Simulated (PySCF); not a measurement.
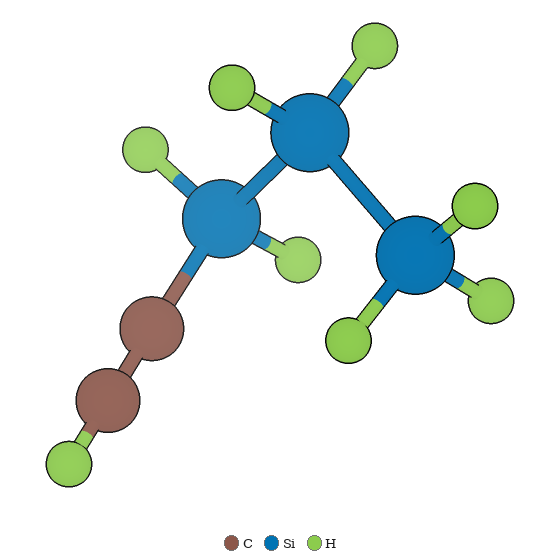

Geometry used (C₂H₈Si₃, SMILES C#C[SiH2][SiH2][SiH3]).

Simulated rotational absorption lines between 2 and 8 GHz at 10 K: rigid rotor with the equilibrium constants and dipole of one optimised conformer (PBE0-D3(BJ)/def2-SVP, PySCF), commonest isotopes; no centrifugal distortion, hyperfine structure, internal rotation or nuclear-spin weights; lines within 1 MHz of each other are summed. Lines of different type are drawn apart.

What are the rotational constants, and what kind of rotor is it?

Rotational constants A, B, C = 2.982, 1.381, 1.050 GHz; Ray's κ = −0.66, an asymmetric top on the prolate side.

Assign the strongest lines, as J(Ka,Kc).

```tsv
GHz	upper	lower	type	relative intensity
7.16	10(3,7)	10(2,8)	b	1.00
6.71	9(3,6)	9(2,7)	b	0.91
6.67	8(3,5)	8(2,6)	b	0.86
6.95	7(3,4)	7(2,5)	b	0.82
6.71	8(2,6)	8(1,7)	b	0.77
7.42	6(3,3)	6(2,4)	b	0.77
7.94	5(3,2)	5(2,3)	b	0.68
5.55	7(2,5)	7(1,6)	b	0.58
```

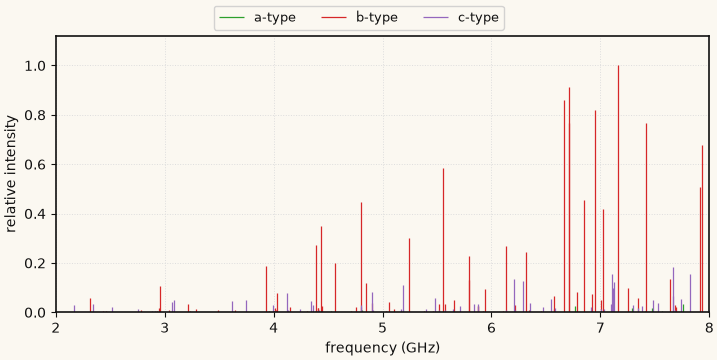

Known limits of this run: coarse grid, loose stop and no frequency check, small forces are noise and the end may be a saddle.

Timing: the PBE0-D3(BJ)/def2-SVP geometry optimisation behind this (13 atoms in its input) needed 39 s of wall time on one thread of Arm Neoverse V2, with a peak memory of 0.53 GiB. The host was shared with other jobs.
